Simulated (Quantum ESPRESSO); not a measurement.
# GeI₂ and PbI₂ side by side

GeI₂ and PbI₂ in single layers of one structure, both calculated in Quantum ESPRESSO with the PBE functional. They differ in one element alone, Ge and Pb, which stand in one column of the periodic table. Each panel has its zero at its own valence-band top.

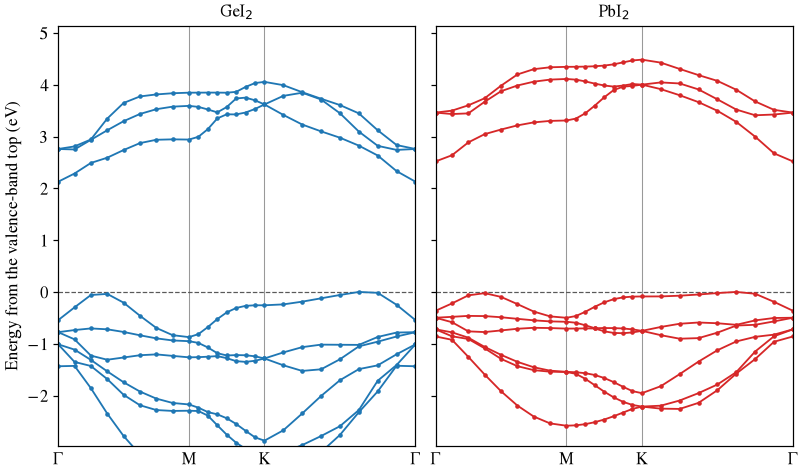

| compound | a (Å) | gap on the path (eV) | kind | valence top | conduction bottom |
| --- | --- | --- | --- | --- | --- |
| GeI₂ | 4.29 | 2.13 | indirect | between Γ and K (about 38 % of the way from Γ) | Γ |
| PbI₂ | 4.67 | 2.52 | indirect | between Γ and K (about 37 % of the way from Γ) | Γ |

From GeI₂ to PbI₂ the gap rises, from 2.13 to 2.52 eV. Both gaps are indirect on this path. Spin–orbit coupling is left out, which matters most for the heaviest of them.

Measured cost of this study's runs, whether or not they are used above (Quantum ESPRESSO's pw.x, PBE, 3 atoms), on shared hosts:

| run | formula | k-mesh | cutoff | hardware | wall time |
| --- | --- | --- | --- | --- | --- |
| SCF | GeI2 | 9×9×1 | 70 Ry | 4 MPI ranks of Arm Neoverse V1 | 22 s |
| bands at fixed density | GeI2 | – | 70 Ry | 4 MPI ranks of Arm Neoverse V1 | 16 s |
| SCF | PbI2 | 9×9×1 | 62 Ry | 16 MPI ranks of AMD EPYC 7R43 (Zen 3) | 12 s |
| bands at fixed density | PbI2 | – | 62 Ry | 16 MPI ranks of AMD EPYC 7R43 (Zen 3) | 7.3 s |

Each time is that of one step. Some steps read the files of earlier runs, which need not all be listed here.

[This study's Quantum ESPRESSO runs used version 7.5.]
